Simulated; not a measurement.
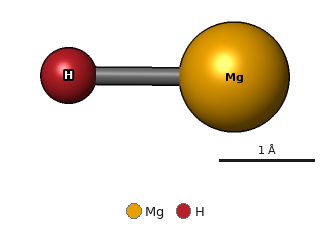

Figure 1. The structure (ball-and-stick view, seen at a tilt). Sticks mark near contacts. Bond lengths as drawn: H–Mg 1.74 Å.

## Frequency calculation of MgH

The run: frequency calculation of MgH, multiplicity 2, SMILES [MgH]. Method and program: CCSD/cc-pVDZ, UHF.

The geometry was optimised with CCSD/cc-pVDZ.

**Input file**
```yaml
crystal:
  periodic: [false, false, false]
  atoms:
    - {symbol: Mg, position_ang: [-0.742890, 0.243902, -0.385834]}
    - {symbol: H, position_ang: [0.742890, -0.243902, 0.385834]}
basis:
  gaussian: {orbitals: cc-pVDZ}
magnetization: {spin_polarized: true, initial_magnetization: 1}
correlation: {method: ccsd}
accuracy: high
scf: {omitted_lower_state_checks: [cluster_reference]}
phonons: {temperatures: {t_min: 298.15, t_max: 298.15, t_step: 1}}
```

Launch command:
```bash
dft run molecule.yaml --threads 1 --pin off --max-ram 3480MiB --events-out events.jsonl --progress --plain --runs-dir runs
```

**Log**
```
Functional definition: HF
  name "HF"
  exchange = exact_x
  correlation = 0
these checks for a lower state are left out or cut short: cluster_reference
426 factors; integrals over basis functions are off by at most 2.1e-9 eV
mean field evaluation 1: about -5445.7938 eV, gradient 4.2e0 eV
mean field evaluation 2: about -5445.7967 eV, gradient 4.2e0 eV
mean field evaluation 4: about -5446.3000 eV, gradient 7.2e-1 eV
mean field evaluation 8: about -5446.3321 eV, gradient 2.3e-2 eV
mean field -5446.33211209 eV, -200.1490134627 hartree, gradient 8.5e-9 eV, S^2 0.760640; 0 other end points of the search recorded, 0 dependent functions left out
1 core orbitals not correlated: weight in the atoms' cores, before any rotation towards them, 1.000 or more for the frozen orbitals, at most 0.000 for the correlated occupied ones
reference -5446.33211209 eV, -200.1490134627 hartree; 6, 5 occupied and 16, 17 virtual orbitals, 426 factors
second order -0.77970536 eV of doubles, -0.00000000 eV of singles
cycle   1  -0.95295940 eV  change   -1.7e-1 eV  update   4.1e-2
cycle   2  -1.04714101 eV  change   -9.4e-2 eV  update   2.0e-2
cycle   3  -1.05372363 eV  change   -6.6e-3 eV  update   7.9e-3
cycle   4  -1.05563904 eV  change   -1.9e-3 eV  update   3.0e-3
cycle   5  -1.05586223 eV  change   -2.2e-4 eV  update   1.4e-3
cycle   6  -1.05599513 eV  change   -1.3e-4 eV  update   4.7e-4
cycle   7  -1.05611056 eV  change   -1.2e-4 eV  update   1.0e-4
cycle   8  -1.05608463 eV  change    2.6e-5 eV  update   3.4e-5
cycle   9  -1.05607144 eV  change    1.3e-5 eV  update   1.3e-5
cycle  10  -1.05607451 eV  change   -3.1e-6 eV  update   3.5e-6
cycle  11  -1.05607495 eV  change   -4.4e-7 eV  update   1.0e-6
cycle  12  -1.05607502 eV  change   -6.6e-8 eV  update   2.6e-7
cycle  13  -1.05607483 eV  change    1.9e-7 eV  update   6.9e-8
cycle  14  -1.05607481 eV  change    1.3e-8 eV  update   2.5e-8
cycle  15  -1.05607485 eV  change   -3.5e-8 eV  update   1.5e-8
cycle  16  -1.05607478 eV  change    6.6e-8 eV  update   3.1e-8
cycle  17  -1.05607477 eV  change    1.8e-8 eV  update   1.1e-8
cycle  18  -1.05607476 eV  change    2.4e-9 eV  update   3.3e-9
cycle  19  -1.05607476 eV  change  -1.1e-10 eV  update   1.1e-9
the calculation of the forces begins
mean field evaluation 16: about -5446.3276 eV, gradient 1.9e-2 eV
these checks for a lower state are left out or cut short: starts, cluster_reference, orbital_swaps, neighbouring_geometries, increment
426 factors; integrals over basis functions are off by at most 2.1e-9 eV
mean field -5446.33211205 eV, -200.1490134612 hartree, gradient 5.2e-9 eV, S^2 0.760640; 0 other end points of the search recorded, 0 dependent functions left out
[... from here on the field's lines of each further geometry are left out, up to the last ...]
1 core orbitals not correlated: weight in the atoms' cores, before any rotation towards them, 1.000 or more for the frozen orbitals, at most 0.000 for the correlated occupied ones
reference -5446.33202935 eV, -200.1490104221 hartree; 6, 5 occupied and 16, 17 virtual orbitals, 426 factors
second order -0.77956656 eV of doubles, -0.00000000 eV of singles
cycle   1  -0.95282013 eV  change   -1.7e-1 eV  update   4.1e-2
cycle   2  -1.04715329 eV  change   -9.4e-2 eV  update   2.0e-2
cycle   3  -1.05377115 eV  change   -6.6e-3 eV  update   7.9e-3
cycle   4  -1.05569494 eV  change   -1.9e-3 eV  update   3.0e-3
cycle   5  -1.05591959 eV  change   -2.2e-4 eV  update   1.4e-3
cycle   6  -1.05605333 eV  change   -1.3e-4 eV  update   4.7e-4
cycle   7  -1.05616953 eV  change   -1.2e-4 eV  update   1.0e-4
cycle   8  -1.05614336 eV  change    2.6e-5 eV  update   3.5e-5
cycle   9  -1.05613014 eV  change    1.3e-5 eV  update   1.3e-5
cycle  10  -1.05613311 eV  change   -3.0e-6 eV  update   3.5e-6
cycle  11  -1.05613361 eV  change   -5.0e-7 eV  update   1.0e-6
cycle  12  -1.05613364 eV  change   -2.4e-8 eV  update   2.5e-7
cycle  13  -1.05613347 eV  change    1.7e-7 eV  update   7.0e-8
cycle  14  -1.05613348 eV  change   -1.2e-8 eV  update   2.3e-8
cycle  15  -1.05613348 eV  change    5.3e-9 eV  update   1.3e-8
cycle  16  -1.05613342 eV  change    5.3e-8 eV  update   3.7e-8
cycle  17  -1.05613341 eV  change    1.1e-8 eV  update   1.3e-8
cycle  18  -1.05613341 eV  change  -7.4e-10 eV  update   3.9e-9
cycle  19  -1.05613342 eV  change   -1.9e-9 eV  update   1.3e-9
cycle  20  -1.05613342 eV  change  -4.4e-10 eV  update  4.9e-10
the calculation of the forces begins
these checks for a lower state are left out or cut short: starts, cluster_reference, orbital_swaps, neighbouring_geometries, increment
426 factors; integrals over basis functions are off by at most 2.1e-9 eV
mean field evaluation 128: about -5446.3321 eV, gradient 2.2e-7 eV
mean field -5446.33214411 eV, -200.1490146395 hartree, gradient 1.3e-8 eV, S^2 0.760546; 0 other end points of the search recorded, 0 dependent functions left out
1 core orbitals not correlated: weight in the atoms' cores, before any rotation towards them, 1.000 or more for the frozen orbitals, at most 0.000 for the correlated occupied ones
reference -5446.33214411 eV, -200.1490146395 hartree; 6, 5 occupied and 16, 17 virtual orbitals, 426 factors
second order -0.77984439 eV of doubles, -0.00000000 eV of singles
cycle   1  -0.95309956 eV  change   -1.7e-1 eV  update   4.0e-2
cycle   2  -1.04713137 eV  change   -9.4e-2 eV  update   2.0e-2
cycle   3  -1.05367844 eV  change   -6.5e-3 eV  update   7.9e-3
cycle   4  -1.05558600 eV  change   -1.9e-3 eV  update   3.0e-3
cycle   5  -1.05580770 eV  change   -2.2e-4 eV  update   1.4e-3
cycle   6  -1.05593967 eV  change   -1.3e-4 eV  update   4.7e-4
cycle   7  -1.05605424 eV  change   -1.1e-4 eV  update   1.0e-4
cycle   8  -1.05602868 eV  change    2.6e-5 eV  update   3.4e-5
cycle   9  -1.05601549 eV  change    1.3e-5 eV  update   1.2e-5
cycle  10  -1.05601849 eV  change   -3.0e-6 eV  update   3.5e-6
cycle  11  -1.05601895 eV  change   -4.6e-7 eV  update   1.0e-6
cycle  12  -1.05601907 eV  change   -1.2e-7 eV  update   2.6e-7
cycle  13  -1.05601891 eV  change    1.6e-7 eV  update   7.1e-8
cycle  14  -1.05601889 eV  change    1.6e-8 eV  update   2.2e-8
cycle  15  -1.05601890 eV  change   -1.2e-9 eV  update   1.5e-8
cycle  16  -1.05601880 eV  change    9.5e-8 eV  update   3.7e-8
cycle  17  -1.05601877 eV  change    3.0e-8 eV  update   1.4e-8
cycle  18  -1.05601876 eV  change    6.4e-9 eV  update   5.0e-9
cycle  19  -1.05601876 eV  change   9.9e-10 eV  update   2.0e-9
cycle  20  -1.05601876 eV  change   5.8e-10 eV  update  6.7e-10
the calculation of the forces begins
Total energy: -5447.38818685 eV, -200.1878234945 hartree
Atom 0 at    -0.742890     0.243902    -0.385834 Å, force     0.000044    -0.000014     0.000023 eV/Å
Atom 1 at     0.742890    -0.243902     0.385834 Å, force    -0.000044     0.000014    -0.000023 eV/Å
Dipole moment:    -0.213565     0.070117    -0.110919 e Å
Vibrations: 1469.98 cm⁻¹, zero-point energy 0.091127 eV
Checks for a lower state left out: cluster_reference
```

**Key numbers**

| quantity | value |
| --- | --- |
| outcome | converged |
| total energy | −200.187823 hartree |
| SCF energy | −200.149013 hartree |
| MP2 energy | −200.177667 hartree |
| CCSD energy | −200.187823 hartree |
| correlation energy | −0.038810 hartree |
| basis functions | 23 |
| largest force | 0.000 eV/Å |
| T1 diagnostic | 0.011 |
| ⟨S²⟩ | 0.761 |
| SCF solution under orbital rotations | stable |
| zero-point energy | 0.003349 hartree |
| wavenumbers, lowest and highest | 1470 cm⁻¹ |
| hardware | 1 thread of Arm Neoverse V1, 24 GiB of memory available, shared host |
| wall time | 12 s |
| peak memory | 0.094 GiB |
